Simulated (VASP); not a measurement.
# YbAl3: structure and properties in VASP, part 7 of 11

Wanted: the relaxed cell of YbAl3 and its properties. The start is a computed cell from the Materials Project.

VASP 6.6.1, plane waves and PAW; the level of theory is named at each step.

Still holding for the runs below: This run allows spin, but its moments start at zero, where symmetry between the spins tends to hold them. Its electron count is odd, so without a moment it is a metal by construction. The k-mesh is coarse for a metal. DFT+U on an f shell has many metastable occupations, and no search among them was made.

So far. Step 7 (Relaxing cell and atoms (PBEsol + U)): It ends with forces that vanish by symmetry and a pressure of -0.02 GPa. Step 8 (Second relaxation): It ends with forces that vanish by symmetry and a pressure of -0.06 GPa. The volume moved by under 0.01 %: the run met its threshold at the first step. The relaxed cell has a = 4.203 Å (conventional setting).

## Step 9: Density, ELF and potential (PBEsol + U)

Level of this step: PBEsol, DFT+U (Yb f 5 eV), zero-moment start; plane waves and PAW (Yb, Al) (VASP).

A single point on the relaxed cell gives a clean self-consistent state, with density, ELF and potential written out.

The input, INCAR:

```
SYSTEM = YbAl3
PREC = Accurate
ENCUT = 450
EDIFF = 1E-06
NELM = 150
ISMEAR = 1
SIGMA = 0.2
LREAL = .FALSE.
ALGO = Normal
GGA = PS
NBANDS = 24
ISPIN = 2
MAGMOM = 0 -0 -0 -0
LDAU = .TRUE.
LDAUTYPE = 2
LDAUL = 3 -1
LDAUU = 5 0
LDAUJ = 0 0
LDAUPRINT = 1
LASPH = .TRUE.
LMAXMIX = 6
AMIX = 0.2
BMIX = 1E-04
AMIX_MAG = 0.8
BMIX_MAG = 1E-04
LORBIT = 11
LWAVE = .FALSE.
LCHARG = .TRUE.
ISIF = 2
LELF = .TRUE.
LVHAR = .TRUE.
```

The input, POSCAR:

```
YbAl3
1.0
    4.2031785022      0.0000000000      0.0000000000
    0.0000000000      4.2031785022      0.0000000000
    0.0000000000      0.0000000000      4.2031785022
Yb Al
1 3
Direct
    0.0000000000      0.0000000000      0.0000000000
    0.0000000000      0.5000000000      0.5000000000
    0.5000000000      0.5000000000      0.0000000000
    0.5000000000      0.0000000000      0.5000000000
```

The input, KPOINTS:

```
Automatic mesh
0
Gamma
5 5 5
0 0 0
```

Potentials, in the order of the species: Yb and Al (PBE family, release 64).

Launch:

```bash
$ mpirun -np 8 vasp_std
```

The program printed:

```text
[banner, memory and clock lines left out]
running    8 mpi-ranks, on    1 nodes
 distrk:  each k-point on    8 cores,    1 groups
 distr:  one band on    1 cores,    8 groups

 POSCAR found type information on POSCAR YbAl
 POSCAR found :  2 types and       4 ions
 [... a notice as in an earlier step ...]

 [... a notice as in an earlier step ...]

 LDA part: xc-table for (Slater+PW92), standard interpolation
 POSCAR, INCAR and KPOINTS ok, starting setup
 FFT: planning ... GRIDC
 FFT: planning ... GRID_SOFT
 FFT: planning ... GRID
 WAVECAR not read
 entering main loop
       N       E                     dE             d eps       ncg     rms          rms(c)
DAV:   1     0.156507467986E+03    0.15651E+03   -0.10101E+04  1376   0.715E+03
DAV:   2     0.680565292038E+01   -0.14970E+03   -0.14140E+03  1336   0.737E+02
DAV:   3    -0.135077189835E+02   -0.20313E+02   -0.19893E+02  1448   0.117E+02
DAV:   4    -0.165293405853E+02   -0.30216E+01   -0.30142E+01  1736   0.367E+01
DAV:   5    -0.169964076163E+02   -0.46707E+00   -0.46677E+00  1632   0.124E+01    0.347E+01
DAV:   6    -0.167516612127E+02    0.24475E+00   -0.13047E+00  1520   0.673E+01    0.272E+01
DAV:   7    -0.168056004321E+02   -0.53939E-01   -0.15289E+00  1280   0.768E+01    0.194E+01
DAV:   8    -0.166401631676E+02    0.16544E+00   -0.50560E-01  1720   0.367E+01    0.451E+00
DAV:   9    -0.166167068659E+02    0.23456E-01   -0.12902E-01  1680   0.113E+01    0.277E+00
DAV:  10    -0.166066403684E+02    0.10066E-01   -0.47833E-02  1656   0.446E+00    0.236E+00
DAV:  11    -0.166055142317E+02    0.11261E-02   -0.35024E-02  1496   0.126E+01    0.979E-01
DAV:  12    -0.166042891120E+02    0.12251E-02   -0.13257E-02  1440   0.772E+00    0.467E-01
DAV:  13    -0.166041235685E+02    0.16554E-03   -0.22085E-03  1768   0.126E+00    0.252E-01
DAV:  14    -0.166040951177E+02    0.28451E-04   -0.37379E-04  1864   0.323E-01    0.243E-01
DAV:  15    -0.166040106681E+02    0.84450E-04   -0.21171E-04  1648   0.908E-01    0.935E-02
DAV:  16    -0.166040107908E+02   -0.12267E-06   -0.64434E-05  1808   0.203E-01    0.651E-02
DAV:  17    -0.166040107006E+02    0.90135E-07   -0.13981E-05  1560   0.124E-01    0.375E-02
DAV:  18    -0.166040112438E+02   -0.54314E-06   -0.12278E-05  1400   0.465E-02    0.239E-02
DAV:  19    -0.166040111573E+02    0.86471E-07   -0.21280E-06  1088   0.233E-02
   1 F= -.16604011E+02 E0= -.16604740E+02  d E =0.218555E-02  mag=     0.0000
```

Wall time 11 s (8 MPI ranks of Intel Xeon 6975P-C (Granite Rapids), shared host); peak memory 0.98 GiB.

Parts of OUTCAR (step 9):

```text
   NELECT =      33.0000    total number of electrons

atom =   1  type =  1  l = 3

 onsite density matrix

spin component  1

  0.9770  0.0000  0.0034  0.0000  0.0000 -0.0000 -0.0000
  0.0000  0.9684 -0.0000 -0.0000 -0.0000  0.0000 -0.0000
  0.0034 -0.0000  0.9752  0.0000 -0.0000  0.0000 -0.0000
  0.0000 -0.0000  0.0000  0.9797 -0.0000  0.0000  0.0000
  0.0000 -0.0000 -0.0000 -0.0000  0.9752  0.0000 -0.0034
 -0.0000  0.0000  0.0000  0.0000  0.0000  0.9726  0.0000
 -0.0000 -0.0000 -0.0000  0.0000 -0.0034  0.0000  0.9770

spin component  2

 occupancies and eigenvectors

  o =  0.9684  v =  0.0000  0.0000  0.0000  0.0000  0.0000  0.0000  0.0000  0.0000  1.0000 -0.0000  0.0000  0.0000  0.0000  0.0000      0.0000  0.0000  0.0000  0.0000  0.0000  0.0000  0.0000  0.0000  0.0000  0.0000  0.0000  0.0000  0.0000  0.0000
  o =  0.9684  v =  0.0000 -1.0000 -0.0000  0.0000 -0.0000  0.0000 -0.0000  0.0000  0.0000  0.0000  0.0000  0.0000  0.0000  0.0000      0.0000  0.0000  0.0000  0.0000  0.0000  0.0000  0.0000  0.0000  0.0000  0.0000  0.0000  0.0000  0.0000  0.0000
  o =  0.9726  v =  0.0000  0.0000  0.0000  0.0000  0.0000  0.0000  0.0000 -0.0013  0.0000  0.0017 -0.0000  0.0647 -0.9966  0.0501      0.0000  0.0000  0.0000  0.0000  0.0000  0.0000  0.0000  0.0000  0.0000  0.0000  0.0000  0.0000  0.0000  0.0000
  o =  0.9726  v =  0.0000  0.0000  0.0000  0.0000  0.0000  0.0000  0.0000 -0.0001 -0.0000  0.0001  0.0000  0.7879  0.0818  0.6103      0.0000  0.0000  0.0000  0.0000  0.0000  0.0000  0.0000  0.0000  0.0000  0.0000  0.0000  0.0000  0.0000  0.0000
  o =  0.9726  v =  0.0000  0.0000  0.0000  0.0000  0.0000  0.0000  0.0000  0.6124 -0.0000 -0.7906  0.0000  0.0003 -0.0021  0.0002      0.0000  0.0000  0.0000  0.0000  0.0000  0.0000  0.0000  0.0000  0.0000  0.0000  0.0000  0.0000  0.0000  0.0000
  o =  0.9726  v = -0.0042 -0.0000  0.0055 -0.0000  0.2187 -0.9609  0.1694  0.0000  0.0000  0.0000  0.0000  0.0000  0.0000  0.0000      0.0000  0.0000  0.0000  0.0000  0.0000  0.0000  0.0000  0.0000  0.0000  0.0000  0.0000  0.0000  0.0000  0.0000
  o =  0.9726  v =  0.0004 -0.0000 -0.0006  0.0000  0.7597  0.2766  0.5885  0.0000  0.0000  0.0000  0.0000  0.0000  0.0000  0.0000      0.0000  0.0000  0.0000  0.0000  0.0000  0.0000  0.0000  0.0000  0.0000  0.0000  0.0000  0.0000  0.0000  0.0000
  o =  0.9726  v =  0.6124  0.0000 -0.7906  0.0000  0.0010 -0.0068  0.0008  0.0000  0.0000  0.0000  0.0000  0.0000  0.0000  0.0000      0.0000  0.0000  0.0000  0.0000  0.0000  0.0000  0.0000  0.0000  0.0000  0.0000  0.0000  0.0000  0.0000  0.0000
  o =  0.9797  v =  0.0000  0.0000  0.0000  0.0000  0.0000  0.0000  0.0000  0.0013  0.0000  0.0010 -0.9776 -0.1288  0.0000  0.1663      0.0000  0.0000  0.0000  0.0000  0.0000  0.0000  0.0000  0.0000  0.0000  0.0000  0.0000  0.0000  0.0000  0.0000
  o =  0.9797  v =  0.0000  0.0000  0.0000  0.0000  0.0000  0.0000  0.0000 -0.0000 -0.0000  0.0000  0.2103 -0.5987 -0.0000  0.7729      0.0000  0.0000  0.0000  0.0000  0.0000  0.0000  0.0000  0.0000  0.0000  0.0000  0.0000  0.0000  0.0000  0.0000
  o =  0.9797  v =  0.0000  0.0000  0.0000  0.0000  0.0000  0.0000  0.0000  0.7906  0.0000  0.6124  0.0016  0.0002  0.0000 -0.0003      0.0000  0.0000  0.0000  0.0000  0.0000  0.0000  0.0000  0.0000  0.0000  0.0000  0.0000  0.0000  0.0000  0.0000
  o =  0.9797  v = -0.0000 -0.0000  0.0000  0.2280 -0.5962 -0.0000  0.7697  0.0000  0.0000  0.0000  0.0000  0.0000  0.0000  0.0000      0.0000  0.0000  0.0000  0.0000  0.0000  0.0000  0.0000  0.0000  0.0000  0.0000  0.0000  0.0000  0.0000  0.0000
  o =  0.9797  v = -0.7906  0.0000 -0.6124 -0.0015 -0.0002 -0.0000  0.0003  0.0000  0.0000  0.0000  0.0000  0.0000  0.0000  0.0000      0.0000  0.0000  0.0000  0.0000  0.0000  0.0000  0.0000  0.0000  0.0000  0.0000  0.0000  0.0000  0.0000  0.0000
  o =  0.9797  v =  0.0012 -0.0000  0.0009 -0.9737 -0.1396 -0.0000  0.1803  0.0000  0.0000  0.0000  0.0000  0.0000  0.0000  0.0000      0.0000  0.0000  0.0000  0.0000  0.0000  0.0000  0.0000  0.0000  0.0000  0.0000  0.0000  0.0000  0.0000  0.0000

 E-fermi :   5.6161

 spin component 1
 k-point     1 :       0.0000    0.0000    0.0000
  band No.  band energies     occupation
    ...
     13       4.5809      1.00000
     14       4.6677      1.00000
     15       5.0489      1.00023
     16       5.0489      1.00023
     17       5.0489      1.00023
     18       7.3619     -0.00000
     19       8.6544     -0.00000
     20       8.6544     -0.00000
     21       8.6544     -0.00000
     22      10.7823      0.00000
    ...

 k-point     2 :       0.2000    0.0000    0.0000
  band No.  band energies     occupation
    ...
     12       4.5858      1.00000
     13       4.5892      1.00000
     14       4.6607      1.00000
     15       4.9611      1.00002
     16       4.9611      1.00002
     17       5.6481      0.36652
     18       7.9643     -0.00000
     19       7.9643     -0.00000
     20       8.8045     -0.00000
     21       8.8334     -0.00000
    ...

  Total       -0.0477644     -0.0477644     -0.0477644     -0.0000000     -0.0000000     -0.0000000
  in kB       -1.0305784     -1.0305784     -1.0305784     -0.0000000     -0.0000000     -0.0000000
  external PRESSURE =      -1.0305784 kB  Pullay stress =       0.0000000 kB

  FREE ENERGIE OF THE ION-ELECTRON SYSTEM (eV)
  ---------------------------------------------------
  free  energy   TOTEN  =       -16.6040111573 eV

  energy  without entropy=      -16.6061967078  energy(sigma->0) =      -16.60473967

 magnetization (x)
# of ion       s       p       d       f       tot
--------------------------------------------------
    1       -0.000   0.000   0.000   0.000   0.000
    2        0.000   0.000   0.000   0.000   0.000
    3        0.000   0.000   0.000   0.000   0.000
    4        0.000   0.000   0.000   0.000   0.000
--------------------------------------------------
tot          0.000   0.000   0.000   0.000   0.000

[... 10 parts as in an earlier step ...]

[... 9 further parts left out ...]
```

With spin, VASP writes an ELF for each channel.

Numbers from this step:

```yaml
scf_cycles: 19
pressure: -0.1031 GPa
```

Valence electrons inside each PAW sphere by angular momentum. Sphere charges, by row:

```csv
atom,s (e),p (e),d (e),f (e),tot (e)
Yb1,2.145,6.1,0.607,13.64,22.49
Al2,0.433,0.351,0,0,0.784
Al3,0.433,0.351,0,0,0.784
Al4,0.433,0.351,0,0,0.784
```

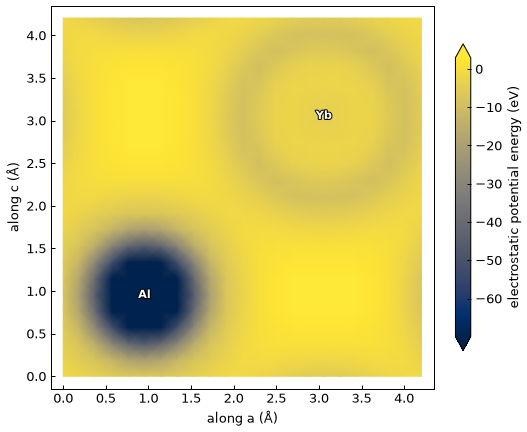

Electrostatic potential energy in the ac plane at fractional y = 0.000, with atoms of Yb and Al within 0.2 Å of it. With pseudopotentials it is smooth inside the atoms' cores, unlike the true potential. The map starts off the cell's origin, so that atoms lie inside it.

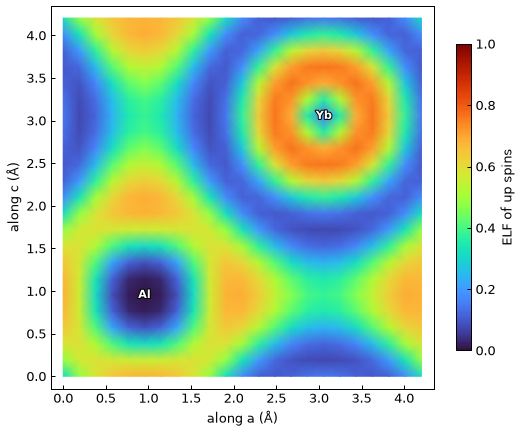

ELF of up spins in the ac plane at fractional y = 0.000, with atoms of Yb and Al within 0.2 Å of it. It is the smooth field of the valence electrons, not physical close to the nuclei. The map starts off the cell's origin, so that atoms lie inside it.

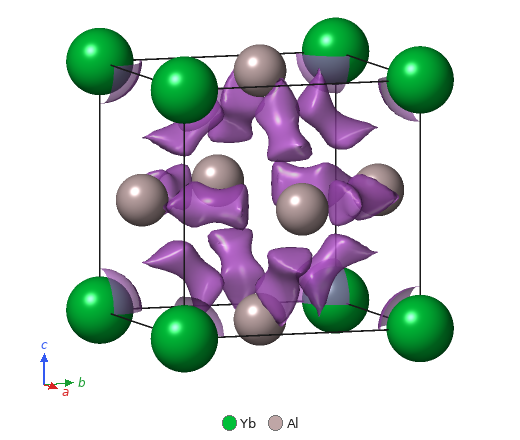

Surface of ELF of up spins = 0.69.

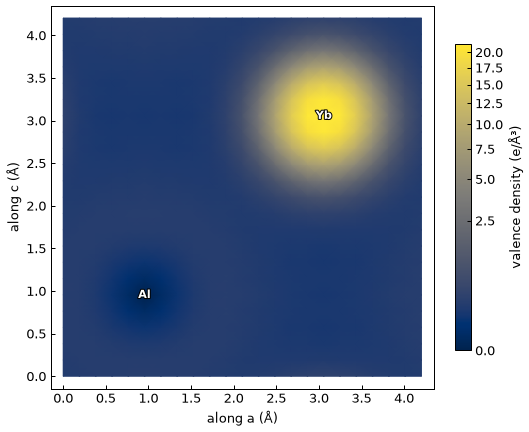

Valence density in the ac plane at fractional y = 0.000, with atoms of Yb and Al within 0.2 Å of it. It is the smooth field of the valence electrons, not physical close to the nuclei. The map starts off the cell's origin, so that atoms lie inside it. The colour scale is stretched toward low values.

In this run the pressure is -0.10 GPa, small enough to go on.

[end of part 7 of 11]

[Lines on the potential files, build, host, timing and source positions are cut from VASP's logs without a mark.]

[Logs are printed without paths, hosts, clocks, repeated set-up lines and the standing remarks that a program may print on its own settings, such as how far it seeks lower states.]

[Hosts, paths, dates, database ids (printed as entryN), source tags and the programs' standing remarks are cut or masked in the printed files.]

[A measured line is paired with the nearest computed mode of its activity, which favours agreement.]

[In band tables of VASP the shares of atoms and orbitals are scaled to a sum of 1 inside the atoms' spheres.]
